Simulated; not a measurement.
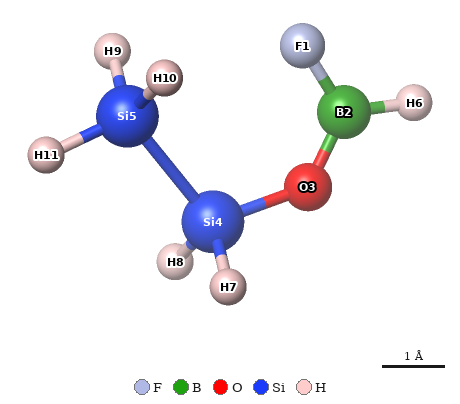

This is the input geometry for a relaxation of BSi$_{2}$H$_{6}$OF. The picture is a ball-and-stick view, seen at a tilt.

The start comes from PBE-D4/def2-SVP.

Theory: RKS PBE0-D4/def2-TZVP.

Input file:
```yaml
crystal:
  periodic: [false, false, false]
  atoms:
    - {symbol: F, position_ang: [-1.762913, -0.364948, 1.107203]}
    - {symbol: B, position_ang: [-1.961252, 0.796854, 0.454286]}
    - {symbol: O, position_ang: [-0.995470, 1.299382, -0.343141]}
    - {symbol: Si, position_ang: [0.573045, 0.761859, -0.772989]}
    - {symbol: Si, position_ang: [1.167122, -1.277267, 0.251101]}
    - {symbol: H, position_ang: [-3.019975, 1.372982, 0.600737]}
    - {symbol: H, position_ang: [1.517849, 1.861404, -0.376319]}
    - {symbol: H, position_ang: [0.578482, 0.636407, -2.270786]}
    - {symbol: H, position_ang: [0.221133, -2.373651, -0.148854]}
    - {symbol: H, position_ang: [1.195231, -1.135901, 1.746669]}
    - {symbol: H, position_ang: [2.552048, -1.634220, -0.227205]}
basis:
  gaussian: {orbitals: def2-TZVP}
hamiltonian: {xc: pbe0, dispersion: d4}
relax: {f_tol: 0.005, max_steps: 150}
```

Launched with:
```bash
dft run in.yaml --threads 4 --pin off --events-out ev --progress --plain --max-ram 10444MiB
```

### Where does the relaxation end?

After 6 accepted moves (7 points after the start) the energy has fallen by 0.050 eV. Largest force component: 0.66 eV/Å at the start, 0.0038 eV/Å at the end. The line search rejected the trial step at point 5 of the run, counted from 0. The largest move after the best rigid fit is that of H6, 0.051 Å. Largest moves by element: H 0.051 Å, F 0.049 Å, O 0.044 Å, Si 0.025 Å, B 0.009 Å. Among the contacts that change: O3–Si4 1.713 → 1.669 Å, B2–H6 1.214 → 1.194 Å, Si5–H11 1.508 → 1.490 Å, Si4–H7 1.503 → 1.486 Å. Among the angles between lasting bonds that change: B2–O3–Si4 133.4° → 135.9°. The run took 28 s on 4 threads of Arm Neoverse V1, on a shared host.

Final geometry:

```xyz
11

F    -1.8018   -0.3389    1.1227
B    -1.9567    0.8044    0.4523
O    -0.9758    1.2608   -0.3351
Si    0.5549    0.7502   -0.7609
Si    1.1766   -1.2748    0.2429
H    -2.9844    1.3992    0.5755
H     1.4874    1.8391   -0.3714
H     0.5623    0.6276   -2.2414
H     0.2570   -2.3705   -0.1581
H     1.1949   -1.1501    1.7231
H     2.5509   -1.6041   -0.2287
```

The end point in the same view:

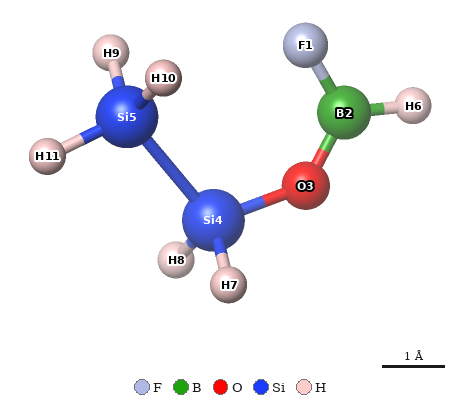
